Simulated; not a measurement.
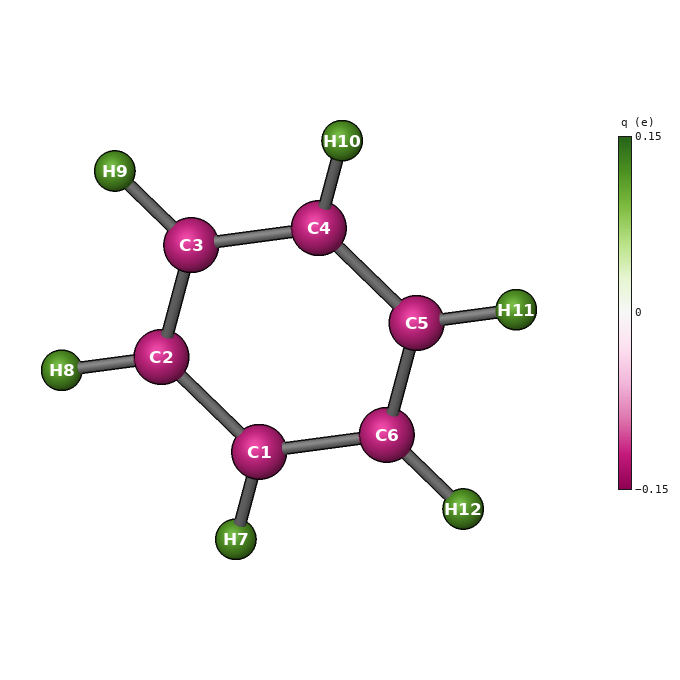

Atoms are coloured by their Mulliken charges. Computed geometry: PBE0-D4/def2-TZVP optimisation. No frequency run is at hand to confirm it as a minimum. Method: RKS PBE0-D4/def2-TZVP.

Give the Mulliken charges atom by atom.

```tsv
atom	value (e)
C1	−0.12
C2	−0.12
C3	−0.12
C4	−0.12
C5	−0.12
C6	−0.12
H7	0.12
H8	0.12
H9	0.12
H10	0.12
H11	0.12
H12	0.12
```

Mulliken values depend strongly on the basis set and can even reverse the polarity of a bond.

Run time: the PBE0-D4/def2-TZVP relaxation behind this (12 atoms in its input) needed 25 s of wall time on one NVIDIA H100 GPU, with 4 threads (processor not recorded). The GPU was shared, and the program was a development build.
